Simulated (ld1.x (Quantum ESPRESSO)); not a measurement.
Pseudopotential generation, with input and output: Ho

Holmium (Ho, Z = 67), core [Kr] 4d10 5s2, reference valence 4f11 5p6 5d0 6s2 6p0, valence charge 19. Level asked for: ultrasoft potential, Wu–Cohen, scalar-relativistic, made with ld1.x (Quantum ESPRESSO) 7.5.

**Input file**
```
 &input
   title='Ho', zed=67., rel=1, dft='WC', iswitch=3,
   config='[Xe] 4f11 5d0 6s2 6p0',
   nld=4, rlderiv=4.00, eminld=-4.0, emaxld=5.0, deld=0.02
 /
 &inputp
   pseudotype=3, tm=.true., lloc=-1, rcloc=1.45,
   nlcc=.false.,
   which_augfun='PSQ', rmatch_augfun=1.05,
   file_pseudopw='Ho.UPF', file_wfcaegen='ae.wfc', file_wfcncgen='nc.wfc', file_beta='beta', file_chi='chi', file_wfcusgen='us.wfc'
 /
8
6S  1  0   2.00   0.00  3.20  3.70  0.0
6S  1  0   0.00   0.60  3.20  3.70  0.0
5P  2  1   6.00   0.00  2.00  2.40  0.0
6P  3  1   0.00   0.00  2.00  2.40  0.0
5D  3  2   0.00   0.00  1.70  2.30  0.0
5D  3  2   0.00   2.95  1.70  2.30  0.0
4F  4  3  11.00   0.00  1.15  1.25  0.0
4F  4  3   0.00   0.25  1.15  1.25  0.0
 &test
   configts(1)='4f11 5p6 5d0 6s2 6p0'
 /
```

Hardware: 1 CPU thread, shared host.

Launched with:
```bash
ld1.x < Ho.in > Ho.out
```

**Output**
```
     Program LD1 v.7.5
     --------------------------- All-electron run ----------------------------

     Ho
     scalar relativistic calculation

     atomic number is 67.00
     dft =WC   lsd =0 sic =0 latt =0  beta=0.20 tr2=1.0E-14
     Exchange-correlation= WC
                           (   1   4  11   4   0   0   0)
     mesh =1265 r(mesh) =  99.01857 a.u. xmin = -7.00 dx = 0.01250
     1 Ry =  13.60569312 eV, c = 137.03599908

     n l     nl                  e(Ry)          e(Ha)          e(eV)
     1 0     1S 1( 2.00)     -4078.8474     -2039.4237    -55495.5457
     2 0     2S 1( 2.00)      -682.2384      -341.1192     -9282.3259
     2 1     2P 1( 6.00)      -604.4430      -302.2215     -8223.8656
     3 0     3S 1( 2.00)      -152.3609       -76.1805     -2072.9758
     3 1     3P 1( 6.00)      -128.5899       -64.2949     -1749.5545
     4 0     4S 1( 2.00)       -30.0816       -15.0408      -409.2816
     4 1     4P 1( 6.00)       -22.2588       -11.1294      -302.8462
     3 2     3D 1(10.00)       -98.4173       -49.2087     -1339.0356
     5 0     5S 1( 2.00)        -3.7046        -1.8523       -50.4040
     5 1     5P 1( 6.00)        -1.9027        -0.9513       -25.8872
     4 2     4D 1(10.00)       -11.6931        -5.8466      -159.0930
     4 3     4F 1(11.00)        -0.2332        -0.1166        -3.1722
     5 2     5D 1( 0.00)        -0.0777        -0.0388        -1.0567
     6 0     6S 1( 2.00)        -0.2799        -0.1399        -3.8078
     6 1     6P 1( 0.00)        -0.0818        -0.0409        -1.1127

     final scf error:  5.5E-15 reached in  28 iterations

     Etot =  -25230.679209 Ry,  -12615.339605 Ha, -343280.878602 eV

     Ekin =   27289.171121 Ry,   13644.585560 Ha,  371288.087852 eV
     Encl =  -61837.938827 Ry,  -30918.969414 Ha, -841348.019043 eV
     Eh   =    9856.559308 Ry,    4928.279654 Ha,  134105.321198 eV
     Exc  =    -538.470811 Ry,    -269.235405 Ha,   -7326.268609 eV

     normalization and overlap integrals

     s(1S/1S) =  1.000000  <r> =   0.0207  <r2> =    0.0006  r(max) =   0.0132
     s(2S/2S) =  1.000000  <r> =   0.0881  <r2> =    0.0092  r(max) =   0.0749
     s(2P/2P) =  1.000000  <r> =   0.0781  <r2> =    0.0074  r(max) =   0.0605
     s(3S/3S) =  1.000000  <r> =   0.2299  <r2> =    0.0604  r(max) =   0.2113
     s(3P/3P) =  1.000000  <r> =   0.2289  <r2> =    0.0607  r(max) =   0.2086
     s(4S/4S) =  1.000000  <r> =   0.5188  <r2> =    0.3039  r(max) =   0.4821
     s(4P/4P) =  1.000000  <r> =   0.5501  <r2> =    0.3444  r(max) =   0.5068
     s(3D/3D) =  1.000000  <r> =   0.2079  <r2> =    0.0507  r(max) =   0.1687
     s(5S/5S) =  1.000000  <r> =   1.2765  <r2> =    1.8371  r(max) =   1.1278
     s(5P/5P) =  1.000000  <r> =   1.5216  <r2> =    2.6440  r(max) =   1.2941
     s(4D/4D) =  1.000000  <r> =   0.5965  <r2> =    0.4132  r(max) =   0.5196
     s(4F/4F) =  1.000001  <r> =   0.8561  <r2> =    1.0313  r(max) =   0.5261
     s(5D/5D) =  1.000000  <r> =   3.5357  <r2> =   16.3040  r(max) =   2.1071
     s(6S/6S) =  1.000000  <r> =   4.0366  <r2> =   18.5726  r(max) =   3.4308
     s(6P/6P) =  1.000000  <r> =   5.8604  <r2> =   39.9292  r(max) =   4.6894

     ------------------------ End of All-electron run ------------------------

     --------------------- Generating US pseudopotential ---------------------

      Generating local potential from pseudized AE potential:
      Matching radius rcloc =   1.4500

      Local pseudo, rcloc= 1.448 Estimated cut-off energy=    11.91 Ry
      Wfc-us  6S rcutus= 3.745  Estimated cut-off energy=     8.90 Ry
      Wfc-us  6S rcutus= 3.745  Estimated cut-off energy=     5.45 Ry
      Wfc-us  5P rcutus= 2.388  Estimated cut-off energy=    14.91 Ry
      Wfc-us  6P rcutus= 2.388  Estimated cut-off energy=    27.42 Ry
      Wfc-us  5D rcutus= 2.329  Estimated cut-off energy=    20.57 Ry
      Wfc-us  5D rcutus= 2.329  Estimated cut-off energy=    37.32 Ry
      Wfc-us  4F rcutus= 1.246  Estimated cut-off energy=   102.02 Ry
      Wfc-us  4F rcutus= 1.246  Estimated cut-off energy=   107.85 Ry

     Q pseudized with Bessel functions
     Expected ecutrho=     523.7117 due to l1=  3   l2=  3

       Warning: n=1, l=0 expected 0 nodes, found 1
       Setting wfc to zero for this iteration
       (This warning will only be printed once per wavefunction)

       Zero norm: self consistency problem; state:  4 (l=  0, j=0.0)

     ------------------- End of pseudopotential generation -------------------

     --------------------------- All-electron run ----------------------------

     Ho
     scalar relativistic calculation

     atomic number is 67.00
     dft =WC   lsd =0 sic =0 latt =0  beta=0.20 tr2=1.0E-14
     Exchange-correlation= WC
                           (   1   4  11   4   0   0   0)
     mesh =1265 r(mesh) =  99.01857 a.u. xmin = -7.00 dx = 0.01250
     1 Ry =  13.60569312 eV, c = 137.03599908

     n l     nl                  e(Ry)          e(Ha)          e(eV)
     1 0     1S 1( 2.00)     -4078.8474     -2039.4237    -55495.5457
     2 0     2S 1( 2.00)      -682.2384      -341.1192     -9282.3259
     2 1     2P 1( 6.00)      -604.4430      -302.2215     -8223.8656
     3 0     3S 1( 2.00)      -152.3609       -76.1805     -2072.9758
     3 1     3P 1( 6.00)      -128.5899       -64.2949     -1749.5545
     4 0     4S 1( 2.00)       -30.0816       -15.0408      -409.2816
     4 1     4P 1( 6.00)       -22.2588       -11.1294      -302.8462
     3 2     3D 1(10.00)       -98.4173       -49.2087     -1339.0356
     5 0     5S 1( 2.00)        -3.7046        -1.8523       -50.4040
     5 1     5P 1( 6.00)        -1.9027        -0.9513       -25.8872
     4 2     4D 1(10.00)       -11.6931        -5.8466      -159.0930
     4 3     4F 1(11.00)        -0.2332        -0.1166        -3.1722
     5 2     5D 1( 0.00)        -0.0777        -0.0388        -1.0567
     6 0     6S 1( 2.00)        -0.2799        -0.1399        -3.8078
     6 1     6P 1( 0.00)        -0.0818        -0.0409        -1.1127

     final scf error:  5.5E-15 reached in  28 iterations

     Etot =  -25230.679209 Ry,  -12615.339605 Ha, -343280.878602 eV

     Ekin =   27289.171121 Ry,   13644.585560 Ha,  371288.087852 eV
     Encl =  -61837.938827 Ry,  -30918.969414 Ha, -841348.019043 eV
     Eh   =    9856.559308 Ry,    4928.279654 Ha,  134105.321198 eV
     Exc  =    -538.470811 Ry,    -269.235405 Ha,   -7326.268609 eV

     normalization and overlap integrals

     s(1S/1S) =  1.000000  <r> =   0.0207  <r2> =    0.0006  r(max) =   0.0132
     s(2S/2S) =  1.000000  <r> =   0.0881  <r2> =    0.0092  r(max) =   0.0749
     s(2P/2P) =  1.000000  <r> =   0.0781  <r2> =    0.0074  r(max) =   0.0605
     s(3S/3S) =  1.000000  <r> =   0.2299  <r2> =    0.0604  r(max) =   0.2113
     s(3P/3P) =  1.000000  <r> =   0.2289  <r2> =    0.0607  r(max) =   0.2086
     s(4S/4S) =  1.000000  <r> =   0.5188  <r2> =    0.3039  r(max) =   0.4821
     s(4P/4P) =  1.000000  <r> =   0.5501  <r2> =    0.3444  r(max) =   0.5068
     s(3D/3D) =  1.000000  <r> =   0.2079  <r2> =    0.0507  r(max) =   0.1687
     s(5S/5S) =  1.000000  <r> =   1.2765  <r2> =    1.8371  r(max) =   1.1278
     s(5P/5P) =  1.000000  <r> =   1.5216  <r2> =    2.6440  r(max) =   1.2941
     s(4D/4D) =  1.000000  <r> =   0.5965  <r2> =    0.4132  r(max) =   0.5196
     s(4F/4F) =  1.000001  <r> =   0.8561  <r2> =    1.0313  r(max) =   0.5261
     s(5D/5D) =  1.000000  <r> =   3.5357  <r2> =   16.3040  r(max) =   2.1071
     s(6S/6S) =  1.000000  <r> =   4.0366  <r2> =   18.5726  r(max) =   3.4308
     s(6P/6P) =  1.000000  <r> =   5.8604  <r2> =   39.9292  r(max) =   4.6894

     ------------------------ End of All-electron run ------------------------

     Computing logarithmic derivative in   4.01115

       Warning: n=2, l=1 expected 0 nodes, found 1
       Setting wfc to zero for this iteration
       (This warning will only be printed once per wavefunction)

       Zero norm: self consistency problem; state:  2 (l=  1, j=0.0)
       Zero norm: self consistency problem; state:  4 (l=  0, j=0.0)

       Warning: n=4, l=3 expected 0 nodes, found 1
       Setting wfc to zero for this iteration
       (This warning will only be printed once per wavefunction)

       Zero norm: self consistency problem; state:  1 (l=  3, j=0.0)
       Zero norm: self consistency problem; state:  2 (l=  1, j=0.0)
       Zero norm: self consistency problem; state:  4 (l=  0, j=0.0)
       Zero norm: self consistency problem; state:  4 (l=  0, j=0.0)

 %%%%%%%%%%%%%%%%%%%%%%%%%%%%%%%%%%%%%%%%%%%%%%%%%%%%%%%%%%%%%%%%%%%%%%%%%%%%%%
     Error in routine chargeps (1):
     negative rho
 %%%%%%%%%%%%%%%%%%%%%%%%%%%%%%%%%%%%%%%%%%%%%%%%%%%%%%%%%%%%%%%%%%%%%%%%%%%%%%

     stopping ...
```

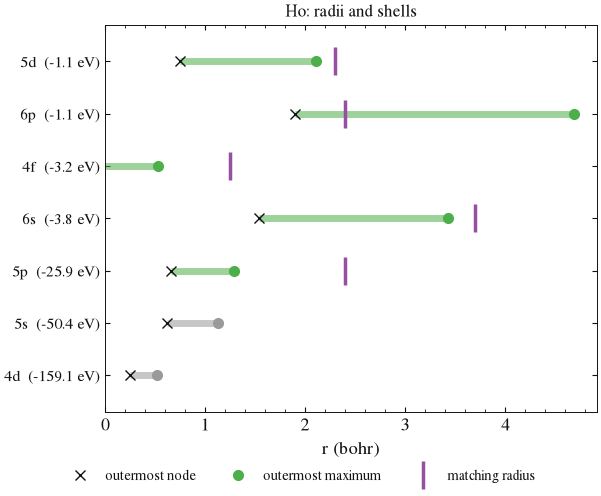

**Figure 1.** Outer shells of the all-electron reference atom: each bar runs from the outermost node (or the nucleus) to the outermost maximum of u(r); the tick is the radius chosen for the pseudo-wave. Shells without a tick have no pseudo-wave of their own. Levels, nodes and maxima are from ld1.x, scalar-relativistic.

- Radii against the shells: 5p: 2.40 bohr, outside the maximum; 6s: 3.70 bohr, outside the maximum; 4f: 1.25 bohr, outside the maximum; 6p: 2.40 bohr, between node and maximum; 5d: 2.30 bohr, outside the maximum.

**What the run reported**

- outcome: ended with an error
- wall time: 1.4 s

**What went wrong**

The generator stopped with the message “chargeps: negative rho”. In words: the spherical valence density built from the smooth waves and the augmentation charge turned negative at some radius.
